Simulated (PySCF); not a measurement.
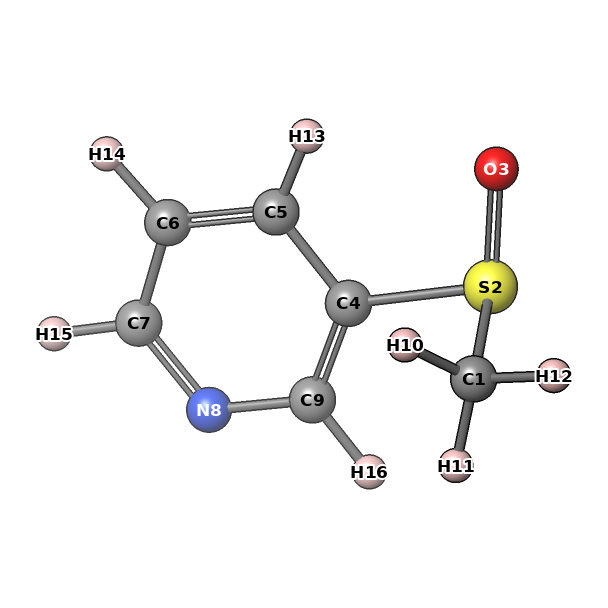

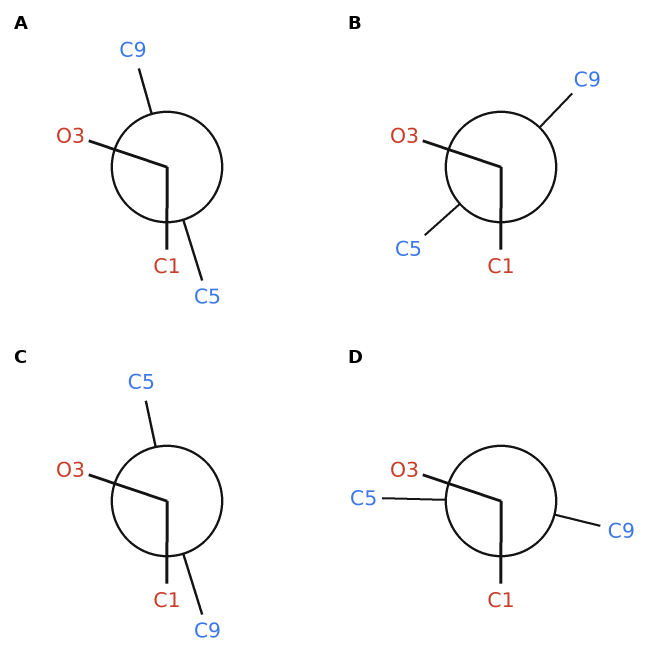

Distant atoms are faded towards the background colour. Bonds that would overlap in a projection are set slightly apart. The geometry was computed by an optimisation with PBE0-D3(BJ)/def2-SVP. No frequency run is at hand to confirm it as a minimum.

Which Newman projection shows the view along S2–C4, with S2 in front?

D. The torsion angle O3–S2–C4–C5 is 0°, synperiplanar (eclipsed).

The PBE0-D3(BJ)/def2-SVP geometry optimisation behind this (16 atoms in its input) needed 89 s (wall time) on one thread of Arm Neoverse V1, with a peak memory of 0.67 GiB. The host was shared with other jobs, which can slow a run.
